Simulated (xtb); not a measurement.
**Single-point calculation of C2H4N2Si**

The run: single-point calculation of C2H4N2Si. Method and program: GFN2-xTB (xtb 6.7.1).

The geometry comes from this level: GFN2-xTB.

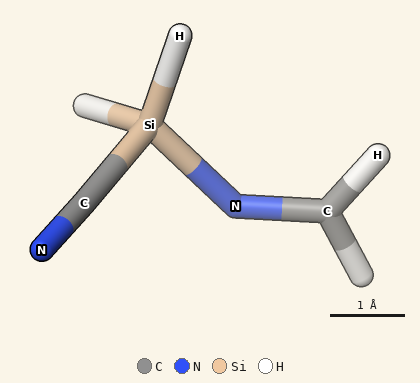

Fig. 1: The structure as given in the input (stick view, seen at a tilt). Bond lengths as drawn: C–H 1.09 Å, C–N 1.14 to 1.25 Å, C–Si 1.87 Å, H–Si 1.46 to 1.47 Å and N–Si 1.72 Å.

### The input (geom.xyz)
```
9

C      1.347660     0.824080     0.994470
N      0.669680     0.554920    -0.015800
Si    -0.938530     0.053400    -0.349030
C     -0.643660    -1.575130    -1.217140
N     -0.496650    -2.579230    -1.746650
H      0.982050     0.783810     2.024350
H      2.384800     1.127050     0.872380
H     -1.877610    -0.228690     0.743450
H     -1.427720     1.039790    -1.306010
```

### File xcontrol
```
$scc
   guess=gasteiger
$end
```

Launch command:
```bash
xtb geom.xyz --chrg 0 --gfn2 --sp -I xcontrol > xtb.out
```

### Output
```
* xtb version 6.7.1
   ID    Z sym.   atoms
    1    6 C      1, 4
    2    7 N      2, 5
    3   14 Si     3
    4    1 H      6-9

           -------------------------------------------------
          |                Calculation Setup                |
           -------------------------------------------------

          program call               : xtb geom.xyz --chrg 0 --gfn2 --sp -I xcontrol
          coordinate file            : geom.xyz
          omp threads                :                     1

using GFN CN
 sum q : -0.2220446D-15
 point charge moment (au)
     X       Y       Z
  -0.2018   0.3859   0.4064  total (Debye):    1.514

           -------------------------------------------------
          |                 G F N 2 - x T B                 |
           -------------------------------------------------

      * Hamiltonian:
        H0-scaling (s, p, d)           1.850000    2.230000    2.230000
        zeta-weighting                 0.500000
      * Dispersion:
        s8                             2.700000
        a1                             0.520000
        a2                             5.000000
        s9                             5.000000
      * Repulsion:
        kExp                           1.500000    1.000000
        rExp                           1.000000
      * Coulomb:
        alpha                          2.000000
        third order                    shell-resolved
        anisotropic                    true
        a3                             3.000000
        a5                             4.000000
        cn-shift                       1.200000
        cn-exp                         4.000000
        max-rad                        5.000000

          ...................................................
          :                      SETUP                      :
          :.................................................:
          :  # basis functions                  30          :
          :  # atomic orbitals                  29          :
          :  # shells                           15          :
          :  # electrons                        26          :
          :  max. iterations                   250          :
          :  Hamiltonian                  GFN2-xTB          :
          :  restarted?                      false          :
          :  GBSA solvation                  false          :
          :  PC potential                    false          :
          :  electronic temp.          300.0000000     K    :
          :  accuracy                    1.0000000          :
          :  -> integral cutoff          0.2500000E+02      :
          :  -> integral neglect         0.1000000E-07      :
          :  -> SCF convergence          0.1000000E-05 Eh   :
          :  -> wf. convergence          0.1000000E-03 e    :
          :  Broyden damping             0.4000000          :
          :  net charge                          0          :
          :  unpaired electrons                  0          :
          ...................................................

 iter      E             dE          RMSdq      gap      omega  full diag
   1    -13.9918047 -0.139918E+02  0.808E+00    3.43       0.0  T
   2    -14.0489524 -0.571478E-01  0.424E+00    2.81       1.0  T
   3    -14.0472077  0.174474E-02  0.244E+00    3.07       1.0  T
   4    -14.0561163 -0.890860E-02  0.631E-01    2.67       1.0  T
   5    -14.0569763 -0.859962E-03  0.353E-01    2.77       1.0  T
   6    -14.0570757 -0.994457E-04  0.182E-01    2.73       1.0  T
   7    -14.0571463 -0.706228E-04  0.104E-01    2.73       1.0  T
   8    -14.0571961 -0.497728E-04  0.379E-02    2.74       1.0  T
   9    -14.0571980 -0.192460E-05  0.211E-02    2.74       1.6  T
  10    -14.0571991 -0.109271E-05  0.838E-03    2.74       4.0  T
  11    -14.0571994 -0.277064E-06  0.119E-03    2.74      28.1  T
  12    -14.0571994  0.150617E-09  0.996E-04    2.74      33.5  T
  13    -14.0571994 -0.360199E-08  0.194E-04    2.74     172.2  T

   *** convergence criteria satisfied after 13 iterations ***

         #    Occupation            Energy/Eh            Energy/eV
      -------------------------------------------------------------
         1        2.0000           -0.7464620             -20.3123
       ...           ...                  ...                  ...
         7        2.0000           -0.4933840             -13.4257
         8        2.0000           -0.4836598             -13.1611
         9        2.0000           -0.4782011             -13.0125
        10        2.0000           -0.4724353             -12.8556
        11        2.0000           -0.4401782             -11.9779
        12        2.0000           -0.4056848             -11.0392
        13        2.0000           -0.3890360             -10.5862 (HOMO)
        14                         -0.2884073              -7.8480 (LUMO)
        15                         -0.2408324              -6.5534
        16                         -0.2367361              -6.4419
        17                         -0.1814284              -4.9369
        18                         -0.1552605              -4.2249
       ...                                ...                  ...
        29                          1.0767851              29.3008
      -------------------------------------------------------------
                  HL-Gap            0.1006287 Eh            2.7382 eV
             Fermi-level           -0.3387217 Eh           -9.2171 eV

 SCC (total)                   0 d,  0 h,  0 min,  0.009 sec
 SCC setup                      ...        0 min,  0.000 sec (  1.292%)
 Dispersion                     ...        0 min,  0.000 sec (  0.764%)
 classical contributions        ...        0 min,  0.000 sec (  0.213%)
 integral evaluation            ...        0 min,  0.001 sec ( 15.049%)
 iterations                     ...        0 min,  0.005 sec ( 52.907%)
 molecular gradient             ...        0 min,  0.003 sec ( 28.102%)
 printout                       ...        0 min,  0.000 sec (  1.478%)

         :::::::::::::::::::::::::::::::::::::::::::::::::::::
         ::                     SUMMARY                     ::
         :::::::::::::::::::::::::::::::::::::::::::::::::::::
         :: total energy             -13.821453618606 Eh    ::
         :: gradient norm              0.000592269044 Eh/a0 ::
         :: HOMO-LUMO gap              2.738245032400 eV    ::
         ::.................................................::
         :: SCC energy               -14.057194102621 Eh    ::
         :: -> isotropic ES            0.025214694607 Eh    ::
         :: -> anisotropic ES          0.002999364754 Eh    ::
         :: -> anisotropic XC          0.026825852183 Eh    ::
         :: -> dispersion             -0.005218039157 Eh    ::
         :: repulsion energy           0.235740484015 Eh    ::
         :: add. restraining           0.000000000000 Eh    ::
         :: total charge              -0.000000000000 e     ::
         :::::::::::::::::::::::::::::::::::::::::::::::::::::

           -------------------------------------------------
          |                Property Printout                |
           -------------------------------------------------

    * Orbital Energies and Occupations

         #    Occupation            Energy/Eh            Energy/eV
      -------------------------------------------------------------
         1        2.0000           -0.7464620             -20.3123
         2        2.0000           -0.6554496             -17.8357
         3        2.0000           -0.6358188             -17.3015
         4        2.0000           -0.5751675             -15.6511
         5        2.0000           -0.5359893             -14.5850
         6        2.0000           -0.5050170             -13.7422
         7        2.0000           -0.4933840             -13.4257
         8        2.0000           -0.4836598             -13.1611
         9        2.0000           -0.4782011             -13.0125
        10        2.0000           -0.4724353             -12.8556
        11        2.0000           -0.4401782             -11.9779
        12        2.0000           -0.4056848             -11.0392
        13        2.0000           -0.3890360             -10.5862 (HOMO)
        14                         -0.2884073              -7.8480 (LUMO)
        15                         -0.2408324              -6.5534
        16                         -0.2367361              -6.4419
        17                         -0.1814284              -4.9369
        18                         -0.1552605              -4.2249
        19                         -0.1092534              -2.9729
        20                         -0.0262355              -0.7139
        21                          0.0354659               0.9651
        22                          0.1122444               3.0543
        23                          0.2058638               5.6018
        24                          0.2637306               7.1765
       ...                                ...                  ...
        29                          1.0767851              29.3008
      -------------------------------------------------------------
                  HL-Gap            0.1006287 Eh            2.7382 eV
             Fermi-level           -0.3387217 Eh           -9.2171 eV

     #   Z          covCN         q      C6AA      α(0)
     1   6 C        2.802     0.057    26.701     8.465
     2   7 N        1.731    -0.259    27.496     7.758
     3  14 Si       3.579     0.474    99.080    19.138
     4   6 C        1.789     0.006    31.067     9.009
     5   7 N        0.911    -0.208    25.532     7.308
     6   1 H        0.924     0.027     2.633     2.537
     7   1 H        0.925     0.059     2.209     2.324
     8   1 H        0.917    -0.080     4.905     3.464
     9   1 H        0.920    -0.076     4.800     3.427

 Mol. C6AA /au·bohr⁶  :       1463.829239
 Mol. C8AA /au·bohr⁸  :      46144.431753
 Mol. α(0) /au        :         63.430468

Wiberg/Mayer (AO) data.
largest (>0.10) Wiberg bond orders for each atom

 ---------------------------------------------------------------------------
     #   Z sym  total        # sym  WBO       # sym  WBO       # sym  WBO
 ---------------------------------------------------------------------------
     1   6 C    3.954 --     2 N    1.993     7 H    0.956     6 H    0.955
     2   7 N    3.260 --     1 C    1.993     3 Si   1.125
     3  14 Si   3.839 --     2 N    1.125     8 H    0.880     9 H    0.879
                             4 C    0.836
     4   6 C    3.872 --     5 N    2.935     3 Si   0.836
     5   7 N    3.029 --     4 C    2.935
     6   1 H    0.999 --     1 C    0.955
     7   1 H    0.996 --     1 C    0.956
     8   1 H    0.994 --     3 Si   0.880
     9   1 H    0.994 --     3 Si   0.879
 ---------------------------------------------------------------------------

Topologies differ in total number of bonds
Writing topology from bond orders to xtbtopo.mol

molecular dipole:
                 x           y           z       tot (Debye)
 q only:       -0.028       0.914       0.753
   full:       -0.078       1.309       1.252       4.609
molecular quadrupole (traceless):
                xx          xy          yy          xz          yz          zz
 q only:        4.467      -0.313      -4.573       1.093      -3.583       0.106
  q+dip:        6.167      -0.539      -7.013       0.958      -5.462       0.846
   full:        6.357      -0.642      -7.070       1.999      -5.875       0.713

           -------------------------------------------------
          | TOTAL ENERGY              -13.821453618606 Eh   |
          | GRADIENT NORM               0.000592269044 Eh/α |
          | HOMO-LUMO GAP               2.738245032400 eV   |
           -------------------------------------------------

------------------------------------------------------------------------
------------------------------------------------------------------------
 total:
 *  cpu-time:     0 d,  0 h,  0 min,  0.023 sec
 * ratio c/w:     0.993 speedup
 SCF:
 *  cpu-time:     0 d,  0 h,  0 min,  0.009 sec
 * ratio c/w:     1.000 speedup
```

### Standard error
```
normal termination of xtb
```

### Key numbers

- outcome: converged
- electrons treated: 26
- total energy: −13.821454 hartree
- dispersion energy: −0.005218 hartree
- basis functions: 30
- HOMO: −10.59 eV
- LUMO: −7.85 eV
- dipole moment: 4.61 D
- hardware: 1 thread of Intel Xeon @ 2.70GHz, 189 GiB of memory available, shared host
- peak memory: 0.071 GiB

Settings chosen away from the usual ones: method = gfn2-xtb; task = energy; x = {"guess": "gasteiger"}.
